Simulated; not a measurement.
# Molecular dynamics, with input and output: CO2 (part 1 of 5)

- system: CO2 (disordered cell, 30 atoms in the cell)
- method: DFT PBEsol, scalar-relativistic, plane waves, PAW, no spin polarisation

It belongs to a series of runs on one base structure; here: dynamics from the start.

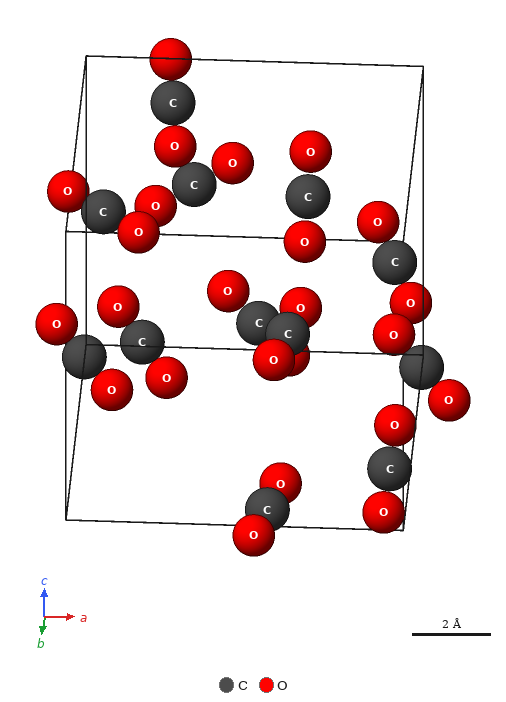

The input geometry (spheres-only view of the cell of the calculation, seen at an oblique angle).

## Input file
```yaml
crystal:
  lattice:
    - [8.706588, 0.0, 0.0]
    - [0.0, 8.706588, 0.0]
    - [0.0, 0.0, 8.706588]
  atoms:
    - { symbol: C, position: [0.05928427, 0.13164331, 0.54202048] }
    - { symbol: O, position: [-0.04327518, 0.15745163, 0.62454025] }
    - { symbol: O, position: [0.16170532, 0.10644961, 0.45946578] }
    - { symbol: C, position: [0.01466923, 0.33366124, 0.16062459] }
    - { symbol: O, position: [-0.07217984, 0.25195947, 0.22136254] }
    - { symbol: O, position: [0.10158096, 0.41576742, 0.09935901] }
    - { symbol: C, position: [0.59671313, -0.0079785, 0.05286721] }
    - { symbol: O, position: [0.63868592, 0.03662442, 0.17190621] }
    - { symbol: O, position: [0.55365197, -0.05374432, -0.06588956] }
    - { symbol: C, position: [0.95669742, 0.69682442, 0.74291989] }
    - { symbol: O, position: [0.90206794, 0.60699693, 0.82631674] }
    - { symbol: O, position: [1.01011622, 0.78636159, 0.65873935] }
    - { symbol: C, position: [0.26522312, 0.12834949, -0.07466673] }
    - { symbol: O, position: [0.25659395, 0.09325748, 0.05459564] }
    - { symbol: O, position: [0.27410703, 0.16479648, -0.20328099] }
    - { symbol: C, position: [0.67809584, 0.33867389, 0.74324412] }
    - { symbol: O, position: [0.68258055, 0.28003998, 0.86371079] }
    - { symbol: O, position: [0.67245875, 0.39754534, 0.62291036] }
    - { symbol: C, position: [0.55337081, 0.70094347, 0.51996298] }
    - { symbol: O, position: [0.64413283, 0.7196063, 0.42334679] }
    - { symbol: O, position: [0.46241378, 0.6826353, 0.61708651] }
    - { symbol: C, position: [0.95298607, 0.88834967, 0.14423647] }
    - { symbol: O, position: [0.96757734, 0.84759229, 0.27095658] }
    - { symbol: O, position: [0.93755368, 0.92792067, 0.01682835] }
    - { symbol: C, position: [0.35972109, 0.65575699, 0.96618687] }
    - { symbol: O, position: [0.46973858, 0.58943883, 1.00436519] }
    - { symbol: O, position: [0.24940092, 0.72189693, 0.92796285] }
    - { symbol: C, position: [0.20250349, 0.59914448, 0.38008944] }
    - { symbol: O, position: [0.27954938, 0.68542385, 0.31211715] }
    - { symbol: O, position: [0.12609612, 0.51159625, 0.44710502] }
basis:
  ecutwfc: 420.0
kpoints:
  mp_grid: { grid: [1, 1, 1] }
hamiltonian:
  xc: pbesol
scf:
  occupations: { method: fermi_dirac, width: 0.05 }
  lower_state_search: "off"
md:
  timestep: 1
  n_steps: 260
  ensemble: nvt_langevin
  temperature: 250.0
  initial_velocities: maxwell_boltzmann
  seed: 102615
  friction: 0.02
```

Machine: 1 thread of AMD EPYC (Zen 3), 24 GiB of memory available, shared host.

Command:
```bash
dft run input.yaml --threads 1 --pin off --max-ram 3072MiB --backend cpu --events-out ev --progress --plain --runs-dir out
```

## The program's output
```
Warning: md: disabling space-group detection — thermal motion breaks the input geometry's symmetry, so no spatial operation reduces the k-mesh or symmetrises the density; time reversal is kept, so that k and −k are solved as one point where they differ and the mesh holds both, and exact exchange and, on two spinor components, a DFT+U term hold to it where the run has them: on two components no moment then forms, and a state that bears one, which a typed moment (crystal.atoms[].spin; refused beside efield: under a hybrid functional) reaches, can lie lower, under hf by electronvolts; crystal.symmetry.detect: false (a key that needs symmetry detection or time reversal refuses this as the deck is read) with time_reversal: false beside it drops time reversal too
Engine: dft, x86_64-unknown-linux-gnu
Pseudopotentials: kind: paw
Pseudopotential: C, paw, valence charge 4, recommended cutoff 420 eV (normal), C.paw
Pseudopotential: O, paw, valence charge 6, recommended cutoff 420 eV (normal), O.paw
Functional definition: PBEsol
  exchange = pbesol_x
  correlation = pbesol_c
Crystal: 30 atoms, lattice volume = 660.000 Å³
Basis set: ecut = 420 eV, 12965 PW (Γ), exchange–correlation on 120×120×120 points (8 copies of the dense FFT grid, shifted against one another)
Bands: 110, of which v1, the nominal top of the filled ones, is band 80 counted from 1 (79 counted from 0)
Symmetry: 1 space group operations
k-points: 1
Non-local potential: C, projectors of the file, l = 0: 2, l = 1: 2, l = 2: 1
Non-local potential: O, projectors of the file, l = 0: 2, l = 1: 2, l = 2: 1
PAW form: soft (Blöchl's): semilocal exchange-correlation on the pseudo side does not see the compensation charge
PAW frozen core: C, regenerated for the run's functional, and the local potential with it (the file was generated under x = pbe(κ = 0.804, μ = 0.2195149727645171), c = pbe(β = 0.06672455060314922))
PAW frozen core: O, regenerated for the run's functional, and the local potential with it (the file was generated under x = pbe(κ = 0.804, μ = 0.2195149727645171), c = pbe(β = 0.06672455060314922))
PAW one-centre angular grid: C, 110 points (default); XC on 64 Gauss nodes
PAW one-centre angular grid: O, 110 points (default); XC on 64 Gauss nodes
Initial density: superposition of atomic densities (neutral atoms: chi_scale 0, normalization atom), corrected by the library's trained network
Initial wavefunctions: pseudopotential atomic-orbital guess
Functional: x = pbesol(κ = 0.804, μ = 0.12345679012345678), c = pbesol(β = 0.046)
SCF iter   1: F=—  HF=-13672.110201 eV  |F-HF|=—  |Δ(HF+E_count)|=         —  Δρ=5.91e-3  dr2=1.83e-1  ethr=1.77e-3  ⟨swp⟩=6.0  Hψ=448  notcnv=0  defer=6
preconditioner: auto → Resta (q_TF=auto, 2.154 Å⁻¹)  ε∞=2.4  [insulator: Δε(μ)=6.568 eV  Ē_g=15.646 eV  σ=0.050 eV  W_gap=1.00  n_scr=92 (ndim 8)  ℏωp=18.3 eV  f_vac=0.408  D(μ)=0.00/eV (n_scr^D=0)  ε∞_Penn≈2.4  vacuum switching on, ρ_ref=1.8e-2 e/Å³]
SCF iter   2: F=—  HF=-13672.083659 eV  |F-HF|=—  |Δ(HF+E_count)|=   2.65e-2  Δρ=2.20e-3  dr2=2.44e-2  ethr=1.15e-4  ⟨swp⟩=2.0  Hψ=193  notcnv=0  defer=24
SCF iter   3: F=—  HF=-13672.083891 eV  |F-HF|=—  |Δ(HF+E_count)|=   2.32e-4  Δρ=1.38e-3  dr2=1.07e-2  ethr=1.52e-5  ⟨swp⟩=2.0  Hψ=167  notcnv=0  defer=24
SCF iter   4: F=—  HF=-13672.082705 eV  |F-HF|=—  |Δ(HF+E_count)|=   1.19e-3  Δρ=4.89e-4  dr2=1.17e-3  ethr=6.71e-6  ⟨swp⟩=2.0  Hψ=158  notcnv=0  defer=24
SCF iter   5: F=—  HF=-13672.082816 eV  |F-HF|=—  |Δ(HF+E_count)|=   1.10e-4  Δρ=1.92e-4  dr2=1.83e-4  ethr=7.33e-7  ⟨swp⟩=2.0  Hψ=148  notcnv=0  defer=24
SCF iter   6: F=—  HF=-13672.082802 eV  |F-HF|=—  |Δ(HF+E_count)|=   1.40e-5  Δρ=5.34e-5  dr2=9.50e-6  ethr=1.15e-7  ⟨swp⟩=2.0  Hψ=146  notcnv=0  defer=24
SCF iter   7: F=—  HF=-13672.082695 eV  |F-HF|=—  |Δ(HF+E_count)|=   1.06e-4  Δρ=2.91e-5  dr2=4.85e-6  ethr=5.94e-9  ⟨swp⟩=2.0  Hψ=190  notcnv=0  defer=24
SCF iter   8: F=—  HF=-13672.082695 eV  |F-HF|=—  |Δ(HF+E_count)|=   6.85e-8  Δρ=8.32e-6  dr2=3.66e-7  ethr=3.03e-9  ⟨swp⟩=2.0  Hψ=148  notcnv=0  defer=24
SCF iter   9: F=-13672.082695 eV  HF=-13672.082695 eV  |F-HF|=7.37e-9  |Δ(HF+E_count)|=   6.09e-9  Δρ=1.98e-6  dr2=1.40e-8  ethr=1.87e-11  ⟨swp⟩=4.0  Hψ=419  notcnv=0
SCF 1 converged in 9 iterations: F = -13672.082695 eV  dr2 = 1.40e-8
  greatest PAW one-centre occupation: 0.885 electrons in one spin orbital (limit 2), on the O atom at site 7 (counted from 0), in its partial waves of l = 0
md step     0: t =     0.00 fs  T =   241.7 K  F+E_penalty+E_count = -13672.08269524 eV  E_kin = 0.937135 eV  (9 SCF iters)
Initial density: handed on by an earlier stage of this run
Initial wavefunctions: those handed on with the density
iter 1 solved again at ethr=7.35e-6 eV; its pass at ethr=3.10e-3 eV (dr2=1.18e-2 eV) is discarded
SCF iter   1: F=—  HF=-13672.055605 eV  |F-HF|=—  |Δ(HF+E_count)|=         —  Δρ=1.99e-3  dr2=1.22e-2  ethr=7.35e-6  ⟨swp⟩=3.0  Hψ=481  notcnv=0
preconditioner: auto → Resta (q_TF=auto, 2.154 Å⁻¹)  ε∞=2.4  [insulator: Δε(μ)=6.519 eV  Ē_g=15.687 eV  σ=0.050 eV  W_gap=1.00  n_scr=92 (ndim 8)  ℏωp=18.3 eV  f_vac=0.403  D(μ)=0.00/eV (n_scr^D=0)  ε∞_Penn≈2.4  vacuum switching on, ρ_ref=1.8e-2 e/Å³]
SCF iter   2: F=—  HF=-13672.051763 eV  |F-HF|=—  |Δ(HF+E_count)|=   3.84e-3  Δρ=8.35e-4  dr2=2.17e-3  ethr=7.35e-6  ⟨swp⟩=2.0  Hψ=164  notcnv=0
SCF iter   3: F=—  HF=-13672.051306 eV  |F-HF|=—  |Δ(HF+E_count)|=   4.56e-4  Δρ=4.30e-4  dr2=1.08e-3  ethr=1.36e-6  ⟨swp⟩=2.0  Hψ=179  notcnv=0
SCF iter   4: F=—  HF=-13672.051107 eV  |F-HF|=—  |Δ(HF+E_count)|=   2.00e-4  Δρ=7.84e-5  dr2=3.21e-5  ethr=6.74e-7  ⟨swp⟩=2.0  Hψ=164  notcnv=0
SCF iter   5: F=—  HF=-13672.051103 eV  |F-HF|=—  |Δ(HF+E_count)|=   3.55e-6  Δρ=4.02e-5  dr2=7.92e-6  ethr=2.01e-8  ⟨swp⟩=2.0  Hψ=170  notcnv=0
SCF iter   6: F=—  HF=-13672.050981 eV  |F-HF|=—  |Δ(HF+E_count)|=   1.23e-4  Δρ=1.04e-5  dr2=4.27e-7  ethr=4.95e-9  ⟨swp⟩=2.0  Hψ=180  notcnv=0
SCF iter   7: F=—  HF=-13672.050981 eV  |F-HF|=—  |Δ(HF+E_count)|=   3.54e-7  Δρ=7.44e-6  dr2=3.47e-7  ethr=2.67e-10  ⟨swp⟩=2.0  Hψ=189  notcnv=0
SCF iter   8: F=-13672.050981 eV  HF=-13672.050981 eV  |F-HF|=1.71e-9  |Δ(HF+E_count)|=   5.04e-8  Δρ=1.56e-6  dr2=1.16e-8  ethr=1.87e-11  ⟨swp⟩=4.0  Hψ=449  notcnv=0
SCF 2 converged in 8 iterations: F = -13672.050981 eV  dr2 = 1.16e-8
  greatest PAW one-centre occupation: 0.886 electrons in one spin orbital (limit 2), on the O atom at site 7 (counted from 0), in its partial waves of l = 0
md step     1: t =     1.00 fs  T =   223.1 K  F+E_penalty+E_count = -13672.05098095 eV  E_kin = 0.865034 eV  (8 SCF iters)
[... from here on the SCF iterations and repeated set-up lines of each step are left out, up to the last step ...]
md step     2: t =     2.00 fs  T =   211.8 K  F+E_penalty+E_count = -13671.97347724 eV  E_kin = 0.821257 eV  (8 SCF iters)
md step     3: t =     3.00 fs  T =   186.2 K  F+E_penalty+E_count = -13671.89147772 eV  E_kin = 0.722136 eV  (8 SCF iters)
md step     4: t =     4.00 fs  T =   182.9 K  F+E_penalty+E_count = -13671.83557807 eV  E_kin = 0.709376 eV  (8 SCF iters)
md step     5: t =     5.00 fs  T =   195.7 K  F+E_penalty+E_count = -13671.81518412 eV  E_kin = 0.758855 eV  (6 SCF iters)
md step     6: t =     6.00 fs  T =   195.9 K  F+E_penalty+E_count = -13671.81326084 eV  E_kin = 0.759629 eV  (6 SCF iters)
md step     7: t =     7.00 fs  T =   205.1 K  F+E_penalty+E_count = -13671.80273794 eV  E_kin = 0.795254 eV  (6 SCF iters)
md step     8: t =     8.00 fs  T =   199.1 K  F+E_penalty+E_count = -13671.77640599 eV  E_kin = 0.772176 eV  (6 SCF iters)
md step     9: t =     9.00 fs  T =   199.4 K  F+E_penalty+E_count = -13671.74182860 eV  E_kin = 0.773426 eV  (7 SCF iters)
md step    10: t =    10.00 fs  T =   185.4 K  F+E_penalty+E_count = -13671.71001881 eV  E_kin = 0.718783 eV  (8 SCF iters)
md step    11: t =    11.00 fs  T =   189.3 K  F+E_penalty+E_count = -13671.70013016 eV  E_kin = 0.734039 eV  (6 SCF iters)
md step    12: t =    12.00 fs  T =   194.2 K  F+E_penalty+E_count = -13671.70658381 eV  E_kin = 0.753134 eV  (7 SCF iters)
md step    13: t =    13.00 fs  T =   198.2 K  F+E_penalty+E_count = -13671.72300376 eV  E_kin = 0.768515 eV  (6 SCF iters)
md step    14: t =    14.00 fs  T =   197.4 K  F+E_penalty+E_count = -13671.73879247 eV  E_kin = 0.765407 eV  (6 SCF iters)
md step    15: t =    15.00 fs  T =   193.9 K  F+E_penalty+E_count = -13671.73412136 eV  E_kin = 0.752036 eV  (6 SCF iters)
md step    16: t =    16.00 fs  T =   200.2 K  F+E_penalty+E_count = -13671.70159521 eV  E_kin = 0.776439 eV  (7 SCF iters)
md step    17: t =    17.00 fs  T =   183.8 K  F+E_penalty+E_count = -13671.64955407 eV  E_kin = 0.712629 eV  (6 SCF iters)
md step    18: t =    18.00 fs  T =   171.9 K  F+E_penalty+E_count = -13671.61090823 eV  E_kin = 0.666729 eV  (6 SCF iters)
md step    19: t =    19.00 fs  T =   167.9 K  F+E_penalty+E_count = -13671.62046955 eV  E_kin = 0.651095 eV  (7 SCF iters)
md step    20: t =    20.00 fs  T =   187.9 K  F+E_penalty+E_count = -13671.67476293 eV  E_kin = 0.728486 eV  (8 SCF iters)
md step    21: t =    21.00 fs  T =   195.7 K  F+E_penalty+E_count = -13671.73878331 eV  E_kin = 0.758713 eV  (6 SCF iters)
md step    22: t =    22.00 fs  T =   218.5 K  F+E_penalty+E_count = -13671.77739933 eV  E_kin = 0.847349 eV  (7 SCF iters)
md step    23: t =    23.00 fs  T =   218.0 K  F+E_penalty+E_count = -13671.78110588 eV  E_kin = 0.845338 eV  (6 SCF iters)
md step    24: t =    24.00 fs  T =   219.5 K  F+E_penalty+E_count = -13671.77585771 eV  E_kin = 0.851350 eV  (6 SCF iters)
md step    25: t =    25.00 fs  T =   226.7 K  F+E_penalty+E_count = -13671.78309817 eV  E_kin = 0.878924 eV  (7 SCF iters)
md step    26: t =    26.00 fs  T =   258.6 K  F+E_penalty+E_count = -13671.81043397 eV  E_kin = 1.002916 eV  (7 SCF iters)
md step    27: t =    27.00 fs  T =   260.5 K  F+E_penalty+E_count = -13671.82862043 eV  E_kin = 1.010093 eV  (6 SCF iters)
md step    28: t =    28.00 fs  T =   254.8 K  F+E_penalty+E_count = -13671.81770031 eV  E_kin = 0.988207 eV  (7 SCF iters)
md step    29: t =    29.00 fs  T =   247.9 K  F+E_penalty+E_count = -13671.77656685 eV  E_kin = 0.961336 eV  (6 SCF iters)
md step    30: t =    30.00 fs  T =   219.0 K  F+E_penalty+E_count = -13671.71283134 eV  E_kin = 0.849178 eV  (8 SCF iters)
md step    31: t =    31.00 fs  T =   198.0 K  F+E_penalty+E_count = -13671.66108695 eV  E_kin = 0.767713 eV  (6 SCF iters)
md step    32: t =    32.00 fs  T =   183.8 K  F+E_penalty+E_count = -13671.62779687 eV  E_kin = 0.712807 eV  (7 SCF iters)
md step    33: t =    33.00 fs  T =   178.4 K  F+E_penalty+E_count = -13671.61569144 eV  E_kin = 0.691964 eV  (7 SCF iters)
md step    34: t =    34.00 fs  T =   181.5 K  F+E_penalty+E_count = -13671.63838250 eV  E_kin = 0.703835 eV  (6 SCF iters)
md step    35: t =    35.00 fs  T =   208.4 K  F+E_penalty+E_count = -13671.68197514 eV  E_kin = 0.808090 eV  (6 SCF iters)
md step    36: t =    36.00 fs  T =   217.1 K  F+E_penalty+E_count = -13671.70926632 eV  E_kin = 0.841720 eV  (6 SCF iters)
md step    37: t =    37.00 fs  T =   223.4 K  F+E_penalty+E_count = -13671.68920277 eV  E_kin = 0.866356 eV  (6 SCF iters)
md step    38: t =    38.00 fs  T =   206.3 K  F+E_penalty+E_count = -13671.62863454 eV  E_kin = 0.800149 eV  (7 SCF iters)
md step    39: t =    39.00 fs  T =   198.8 K  F+E_penalty+E_count = -13671.55427364 eV  E_kin = 0.771051 eV  (6 SCF iters)
md step    40: t =    40.00 fs  T =   180.5 K  F+E_penalty+E_count = -13671.50522845 eV  E_kin = 0.700016 eV  (8 SCF iters)
md step    41: t =    41.00 fs  T =   180.0 K  F+E_penalty+E_count = -13671.49805659 eV  E_kin = 0.698185 eV  (6 SCF iters)
md step    42: t =    42.00 fs  T =   177.4 K  F+E_penalty+E_count = -13671.51249685 eV  E_kin = 0.687951 eV  (7 SCF iters)
md step    43: t =    43.00 fs  T =   186.3 K  F+E_penalty+E_count = -13671.52731939 eV  E_kin = 0.722348 eV  (6 SCF iters)
md step    44: t =    44.00 fs  T =   181.9 K  F+E_penalty+E_count = -13671.53856701 eV  E_kin = 0.705560 eV  (6 SCF iters)
md step    45: t =    45.00 fs  T =   198.5 K  F+E_penalty+E_count = -13671.55937715 eV  E_kin = 0.769844 eV  (7 SCF iters)
md step    46: t =    46.00 fs  T =   213.5 K  F+E_penalty+E_count = -13671.58826858 eV  E_kin = 0.827799 eV  (6 SCF iters)
md step    47: t =    47.00 fs  T =   211.3 K  F+E_penalty+E_count = -13671.62264284 eV  E_kin = 0.819357 eV  (7 SCF iters)
md step    48: t =    48.00 fs  T =   227.5 K  F+E_penalty+E_count = -13671.67101070 eV  E_kin = 0.882379 eV  (6 SCF iters)
md step    49: t =    49.00 fs  T =   240.3 K  F+E_penalty+E_count = -13671.71642616 eV  E_kin = 0.931765 eV  (7 SCF iters)
md step    50: t =    50.00 fs  T =   240.8 K  F+E_penalty+E_count = -13671.73046795 eV  E_kin = 0.933659 eV  (8 SCF iters)
md step    51: t =    51.00 fs  T =   236.6 K  F+E_penalty+E_count = -13671.71209415 eV  E_kin = 0.917605 eV  (6 SCF iters)
md step    52: t =    52.00 fs  T =   224.7 K  F+E_penalty+E_count = -13671.66769564 eV  E_kin = 0.871277 eV  (6 SCF iters)
md step    53: t =    53.00 fs  T =   237.2 K  F+E_penalty+E_count = -13671.61620788 eV  E_kin = 0.919758 eV  (6 SCF iters)
md step    54: t =    54.00 fs  T =   221.0 K  F+E_penalty+E_count = -13671.57139010 eV  E_kin = 0.857086 eV  (6 SCF iters)
md step    55: t =    55.00 fs  T =   223.0 K  F+E_penalty+E_count = -13671.55292484 eV  E_kin = 0.864923 eV  (6 SCF iters)
md step    56: t =    56.00 fs  T =   222.2 K  F+E_penalty+E_count = -13671.56323951 eV  E_kin = 0.861748 eV  (7 SCF iters)
md step    57: t =    57.00 fs  T =   234.6 K  F+E_penalty+E_count = -13671.58919969 eV  E_kin = 0.909570 eV  (6 SCF iters)
md step    58: t =    58.00 fs  T =   242.5 K  F+E_penalty+E_count = -13671.60778638 eV  E_kin = 0.940476 eV  (7 SCF iters)
md step    59: t =    59.00 fs  T =   247.1 K  F+E_penalty+E_count = -13671.60677742 eV  E_kin = 0.958097 eV  (6 SCF iters)
md step    60: t =    60.00 fs  T =   230.4 K  F+E_penalty+E_count = -13671.59179016 eV  E_kin = 0.893552 eV  (8 SCF iters)
md step    61: t =    61.00 fs  T =   233.5 K  F+E_penalty+E_count = -13671.55921359 eV  E_kin = 0.905478 eV  (6 SCF iters)
md step    62: t =    62.00 fs  T =   236.5 K  F+E_penalty+E_count = -13671.52263471 eV  E_kin = 0.917268 eV  (7 SCF iters)
md step    63: t =    63.00 fs  T =   213.7 K  F+E_penalty+E_count = -13671.49697077 eV  E_kin = 0.828790 eV  (6 SCF iters)
md step    64: t =    64.00 fs  T =   206.1 K  F+E_penalty+E_count = -13671.47666258 eV  E_kin = 0.799404 eV  (6 SCF iters)
md step    65: t =    65.00 fs  T =   201.4 K  F+E_penalty+E_count = -13671.45568892 eV  E_kin = 0.780897 eV  (7 SCF iters)
md step    66: t =    66.00 fs  T =   191.0 K  F+E_penalty+E_count = -13671.42654121 eV  E_kin = 0.740644 eV  (6 SCF iters)
automatic band count:
[...]
SCF 261 converged in 9 iterations: F = -13671.488381 eV  dr2 = 6.76e-9
  greatest PAW one-centre occupation: 0.886 electrons in one spin orbital (limit 2), on the O atom at site 25 (counted from 0), in its partial waves of l = 0
md step   260: t =   260.00 fs  T =   282.5 K  F+E_penalty+E_count = -13671.48838073 eV  E_kin = 1.095564 eV  (9 SCF iters)
```

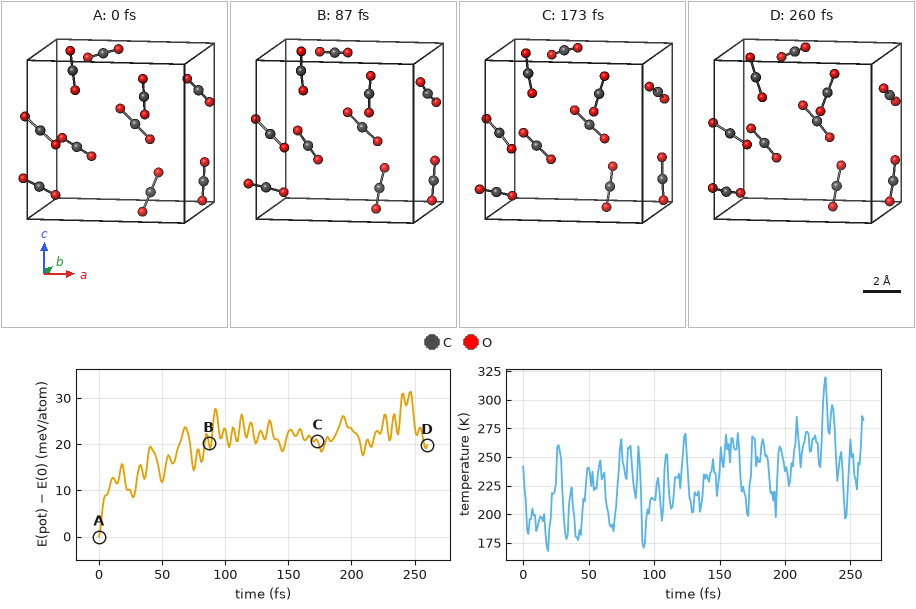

Frames of the molecular dynamics (ball-and-stick, simulation cell, seen slightly off an axis) above the curves, on which the letters mark them. The trajectory kept here has 261 frames over 260 fs. The temperature starts at 242 K, ranges from 168 to 320 K and averages 247 K over the second half. The potential energy ends 19.8 meV/atom above its first value. With the common drift removed, the root-mean-square displacement is 0.51 Å.

```
SCF converged after 9 iterations
Free energy (F): -13671.488381 eV
Harris-Foulkes:  -13671.488381 eV  (|F-HF|=2.38e-9)
Internal energy: -13671.488381 eV  (E = F + TS)
E sigma→0 (E₀):  -13671.488381 eV
Fermi energy:    -1.070098 eV
--- Per-component energies (eV) ---
  E_band       = -1837.978570
  E_kinetic    = 4346.905849
  E_local      = -15823.298582  (includes V_loc(G=0)·N_el)
  E_nonlocal   = 1260.552717
  E_hartree    = 5782.692554
  E_xc         = -1886.867499
  E_vxc        = -2396.766628  (∫ρ·V_xc dr)
  E_paw        = -4007.183682  (= ΣΔE_a)
  E_vpaw       = -790.807478  (= ΣTr[D̂ρ^β])
  E_aug_tail   = 0.049010  (compensation charges beyond the density's cutoff)
  E_ewald      = -3345.255513
  E_core_change = 0.916763  (= ΣΔE_core)
  E_smearing   = -0.000000  (= −TS)
  E_closure    = -0.000000  (closes the sum)
  Σ components = -13671.488381   (vs F -13671.488381, Δ=0.00e0)
```

Run time: the PBEsol dynamics run behind this (30 atoms in its input) took 13 min on one thread of AMD EPYC 7B13 (Zen 3). The machine was shared, and the program was a development build.
